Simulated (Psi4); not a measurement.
## Frequency calculation, with input and output: SiH3

SiH3, multiplicity 2, SMILES [SiH3], computed with PBE0/6-31G, UKS, dispersion D3(BJ) (Psi4 1.11).

The geometry was optimised with PBE0/6-31G.

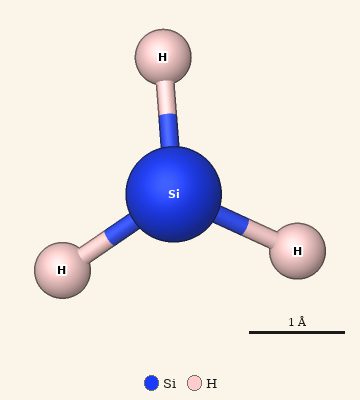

The input geometry (ball-and-stick view, seen on its broad side). Bond lengths as drawn: H–Si 1.50 Å.

## Input (h3si_ase.py)
```python
import numpy as np
from ase.calculators.psi4 import Psi4
from ase import Atoms
from ase.vibrations import Vibrations

atoms = Atoms(['Si', 'H', 'H', 'H'], positions=[
    [0.294133, -0.026932, -0.164227],
    [0.563852, 0.673568, 1.138706],
    [-0.228837, -1.418479, 0.062015],
    [-0.638603, 0.772704, -1.031217],
])
calc = Psi4(atoms=atoms, method='pbe0-d3bj', basis='6-31G', memory='1600MB', num_threads=1, charge=0, multiplicity=2, label='h3si', reference='uks')
atoms.calc = calc

vib = Vibrations(atoms, delta=0.02)
vib.run()
vib.summary()
```

Launch command:
```bash
python h3si_ase.py
```

## What the program printed
```
gradient() will perform analytic gradient computation.

   => Loading Basis Set <=

    Name: 6-31G
    Role: ORBITAL
    Keyword: BASIS

   => PBE0-D3(BJ): Empirical Dispersion <=

        s6 =       1.000000
        s8 =       1.217700
        a1 =       0.414500
        a2 =       4.859300

         ---------------------------------------------------------
                                   SCF
                              UKS Reference
                        1 Threads,   1525 MiB Core
         ---------------------------------------------------------

  ==> Geometry <==

    Molecular point group: c1
    Full point group: C1

    Geometry (in Angstrom), charge = 0, multiplicity = 2:

       Center              X                  Y                   Z               Mass
    ------------   -----------------  -----------------  -----------------  -----------------
         SI           0.038556512935    -0.003530235309    -0.022177877816    27.976926534650
         H            0.308275512935     0.696969764691     1.280755122184     1.007825032230
         H           -0.484413487065    -1.395077235309     0.204064122184     1.007825032230
         H           -0.894179487065     0.796105764691    -0.869167877816     1.007825032230

  Running in c1 symmetry.

  Rotational constants: A =      4.64341  B =      4.58004  C =      2.73263 [cm^-1]
  Rotational constants: A = 139206.00669  B = 137306.09390  C =  81922.09409 [MHz]
  Nuclear repulsion =   15.460048383480174

  Charge       = 0
  Multiplicity = 2
  Electrons    = 17
  Nalpha       = 9
  Nbeta        = 8

  ==> Algorithm <==

  SCF Algorithm Type is DF.
  DIIS enabled.
  MOM disabled.
  Fractional occupation disabled.
  Guess Type is SAD.
  Energy threshold   = 1.00e-08
  Density threshold  = 1.00e-08
  Integral threshold = 1.00e-12

  ==> Primary Basis <==

  Basis Set: 6-31G
    Blend: 6-31G
    Number of shells: 13
    Number of basis functions: 19
    Number of Cartesian functions: 19
    Spherical Harmonics?: false
    Max angular momentum: 1

  ==> DFT Potential <==

   => LibXC <=

    Version 7.1.2

   => Composite Functional: PBE0-D3BJ2B <=

    PBE0-d3bj2b Hyb-GGA Exchange-Correlation Functional

    Deriv               =              1
    GGA                 =           TRUE
    Meta                =          FALSE

    Exchange Hybrid     =           TRUE
    MP2 Hybrid          =          FALSE

   => Exchange Functionals <=

    0.7500   Perdew, Burke & Ernzerhof

   => Exact (HF) Exchange <=

    0.2500               HF

   => Correlation Functionals <=

    1.0000   Perdew, Burke & Ernzerhof

   => LibXC Density Thresholds  <==

    XC_HYB_GGA_XC_PBEH:  1.00E-15

   => Molecular Quadrature <=

    Radial Scheme          =       TREUTLER
    Pruning Scheme         =           NONE
    Nuclear Scheme         =       TREUTLER

    Blocking Scheme        =         OCTREE
    BS radius alpha        =              1
    Pruning alpha          =              1
    Radial Points          =             75
    Spherical Points       =            302
    Total Points           =          87537
    Total Blocks           =            709
    Max Points             =            256
    Max Functions          =             19
    Weights Tolerance      =       1.00E-15

   => Loading Basis Set <=

    Name: (6-31G AUX)
    Role: JKFIT
    Keyword: DF_BASIS_SCF

  ==> Integral Setup <==

  DFHelper Memory: AOs need 0.001 GiB; user supplied 1.072 GiB.
  SCF_SUBTYPE=INCORE selected. In-core MEM_DF algorithm will be used.
  Using in-core AOs.

  ==> MemDFJK: Density-Fitted J/K Matrices <==

    J tasked:                   Yes
    K tasked:                   Yes
    wK tasked:                   No
    Memory [MiB]:              1097
    Algorithm:                 Core
    Schwarz Cutoff:           1E-12
    Mask sparsity (%):       0.0000
    Fitting Condition:        1E-10

   => Auxiliary Basis Set <=

  Basis Set: (6-31G AUX)
    Blend: CC-PVDZ-JKFIT
    Number of shells: 63
    Number of basis functions: 205
    Number of Cartesian functions: 205
    Spherical Harmonics?: false
    Max angular momentum: 3

  Cached 100.0% of DFT collocation blocks in 0.046 [GiB].

  Minimum eigenvalue in the overlap matrix is 4.1805620903E-02.
  Reciprocal condition number of the overlap matrix is 1.2176751727E-02.
    Using symmetric orthogonalization.

  ==> Pre-Iterations <==

  SCF Guess: Superposition of Atomic Densities via on-the-fly atomic UHF (no occupation information).

   -------------------------
    Irrep   Nso     Nmo
   -------------------------
     A         19      19
   -------------------------
    Total      19      19
   -------------------------

  ==> Iterations <==

                           Total Energy        Delta E     RMS |[F,P]|

   @DF-UKS iter SAD:  -290.69751740665504   -2.90698e+02   0.00000e+00
   @DF-UKS iter   1:  -291.04522579936469   -3.47708e-01   5.72347e-03 ADIIS/DIIS
   @DF-UKS iter   2:  -291.05351418442137   -8.28839e-03   3.01740e-03 ADIIS/DIIS
   @DF-UKS iter   3:  -291.05638432365106   -2.87014e-03   2.74421e-04 ADIIS/DIIS
   @DF-UKS iter   4:  -291.05641779315613   -3.34695e-05   6.86990e-05 DIIS
   @DF-UKS iter   5:  -291.05642240547166   -4.61232e-06   1.34975e-05 DIIS
   @DF-UKS iter   6:  -291.05642255492882   -1.49457e-07   1.01492e-06 DIIS
   @DF-UKS iter   7:  -291.05642255566227   -7.33451e-10   2.21713e-07 DIIS
   @DF-UKS iter   8:  -291.05642255569114   -2.88765e-11   6.57298e-08 DIIS
   @DF-UKS iter   9:  -291.05642255569387   -2.72848e-12   8.15982e-09 DIIS
  Energy and wave function converged.

  ==> Post-Iterations <==

   Electrons on quadrature grid:
      Nalpha   =    9.0000011790 ; deviation = 1.179e-06
      Nbeta    =    8.0000001668 ; deviation = 1.668e-07
      Ntotal   =   17.0000013458 ; deviation = 1.346e-06

   @Spin Contamination Metric:   1.897552609E-03
   @S^2 Expected:                7.500000000E-01
   @S^2 Observed:                7.518975526E-01
   @S   Expected:                5.000000000E-01
   @S   Observed:                5.000000000E-01

    Orbital Energies [Eh]
    ---------------------

    Alpha Occupied:

       1A    -66.258532     2A     -5.349742     3A     -3.685947
       4A     -3.681096     5A     -3.681076     6A     -0.565690
       7A     -0.372689     8A     -0.371601     9A     -0.235806

    Alpha Virtual:

      10A      0.061432    11A      0.062462    12A      0.092045
      13A      0.176741    14A      0.233934    15A      0.234362
      16A      0.246574    17A      0.944835    18A      0.981990
      19A      0.983345

    Beta Occupied:

       1A    -66.254898     2A     -5.344889     3A     -3.678101
       4A     -3.678080     5A     -3.674156     6A     -0.538961
       7A     -0.364694     8A     -0.363630

    Beta Virtual:

       9A     -0.096054    10A      0.079457    11A      0.080519
      12A      0.105011    13A      0.194940    14A      0.244955
      15A      0.245403    16A      0.292376    17A      0.949035
      18A      0.986386    19A      0.987821

    Final Occupation by Irrep:
              A
    DOCC [     8 ]
    SOCC [     1 ]
    NA   [     9 ]
    NB   [     8 ]

  @DF-UKS Final Energy:  -291.05642255569387

   => Energetics <=

    Nuclear Repulsion Energy =             15.4600483834801743
    One-Electron Energy =                -433.2488367056329821
    Two-Electron Energy =                 143.2219188431416228
    DFT Exchange-Correlation Energy =     -16.4883713991456951
    Empirical Dispersion Energy =          -0.0011816775369689
    VV10 Nonlocal Energy =                  0.0000000000000000
    Total Energy =                       -291.0564225556938709

  UHF NO Occupations:
  HONO-2 :    7  A 1.9997236
  HONO-1 :    8  A 1.9995980
  HONO-0 :    9  A 1.0000000
  LUNO+0 :   10  A 0.0004020
  LUNO+1 :   11  A 0.0002764
  LUNO+2 :   12  A 0.0002705
  LUNO+3 :   13  A 0.0000000

Computation Completed

Properties will be evaluated at   0.000000,   0.000000,   0.000000 [a0]

Properties computed using the SCF density matrix

 Multipole Moments:

 ------------------------------------------------------------------------------------
     Multipole            Electronic (a.u.)      Nuclear  (a.u.)        Total (a.u.)
 ------------------------------------------------------------------------------------

 L = 1.  Multiply by 2.5417464519 to convert [e a0] to [Debye]
 Dipole X            :          0.9990506           -1.0025494           -0.0034988
 Dipole Y            :         -0.0912381            0.0917934            0.0005553
 Dipole Z            :         -0.5820262            0.5766709           -0.0053553
 Magnitude           :                                                    0.0064210

 ------------------------------------------------------------------------------------

	total time  =          1 seconds =       0.02 minutes

         ------------------------------------------------------------
                                   SCF GRAD
         ------------------------------------------------------------

  ==> Geometry <==

    Molecular point group: c1
    Full point group: C1

    Geometry (in Angstrom), charge = 0, multiplicity = 2:

       Center              X                  Y                   Z               Mass
    ------------   -----------------  -----------------  -----------------  -----------------
         SI           0.038556512935    -0.003530235309    -0.022177877816    27.976926534650
         H            0.308275512935     0.696969764691     1.280755122184     1.007825032230
         H           -0.484413487065    -1.395077235309     0.204064122184     1.007825032230
         H           -0.894179487065     0.796105764691    -0.869167877816     1.007825032230

  Nuclear repulsion =   15.460048383480174

  ==> Basis Set <==

  Basis Set: 6-31G
    Blend: 6-31G
    Number of shells: 13
    Number of basis functions: 19
    Number of Cartesian functions: 19
    Spherical Harmonics?: false
    Max angular momentum: 1

  ==> DFJKGrad: Density-Fitted SCF Gradients <==

    Gradient:                    1
    J tasked:                  Yes
    K tasked:                  Yes
    wK tasked:                  No
    Integrals threads:           1
    Memory [MiB]:             1144
    Schwarz Cutoff:          1E-12
    Fitting Condition:       1E-10

   => Auxiliary Basis Set <=

  Basis Set: (6-31G AUX)
    Blend: CC-PVDZ-JKFIT
    Number of shells: 63
    Number of basis functions: 205
    Number of Cartesian functions: 205
    Spherical Harmonics?: false
    Max angular momentum: 3

  ==> DFT Potential <==

   => LibXC <=

    Version 7.1.2

   => Composite Functional: PBE0-D3BJ2B <=

    PBE0-d3bj2b Hyb-GGA Exchange-Correlation Functional

    Deriv               =              1
    GGA                 =           TRUE
    Meta                =          FALSE

    Exchange Hybrid     =           TRUE
    MP2 Hybrid          =          FALSE

   => Exchange Functionals <=

    0.7500   Perdew, Burke & Ernzerhof

   => Exact (HF) Exchange <=

    0.2500               HF

   => Correlation Functionals <=

    1.0000   Perdew, Burke & Ernzerhof

   => LibXC Density Thresholds  <==

    XC_HYB_GGA_XC_PBEH:  1.00E-15

   => Molecular Quadrature <=

    Radial Scheme          =       TREUTLER
    Pruning Scheme         =           NONE
    Nuclear Scheme         =       TREUTLER

    Blocking Scheme        =         OCTREE
    BS radius alpha        =              1
    Pruning alpha          =              1
    Radial Points          =             75
    Spherical Points       =            302
    Total Points           =          87537
    Total Blocks           =            709
    Max Points             =            256
    Max Functions          =             19
    Weights Tolerance      =       1.00E-15

  -Total Gradient:
     Atom            X                  Y                   Z
    ------   -----------------  -----------------  -----------------
       1       -0.001335450650     0.001581445102    -0.002848648241
       2       -0.000740253010     0.000048069161    -0.000361720106
       3       -0.000274644171     0.000503692508     0.000149595391
       4        0.002352393121    -0.002134516027     0.003057141133

	total time  =          0 seconds =       0.00 minutes
```

## Standard output
```
---------------------
  #    meV     cm^-1
---------------------
  0    8.5i     68.9i
  1    6.5i     52.3i
  2    6.4i     51.5i
  3    0.7i      5.6i
  4    0.5i      3.9i
  5    0.9       7.1
  6   85.7     690.9
  7  111.3     897.6
  8  111.3     897.9
  9  266.9    2153.0
 10  273.7    2207.5
 11  273.8    2208.0
---------------------
Zero-point energy: 0.562 eV
```

## Results in brief

| quantity | value |
| --- | --- |
| outcome | converged |
| total energy | −291.056489 hartree |
| dispersion energy | −0.001181 hartree |
| basis functions | 19 |
| ⟨S²⟩ | 0.752 |
| dipole moment | 0.01 D |
| hardware | 1 thread of Intel Xeon (Granite Rapids), 12 GiB of memory available, shared host |
| wall time | 36 s |
| peak memory | 0.55 GiB |
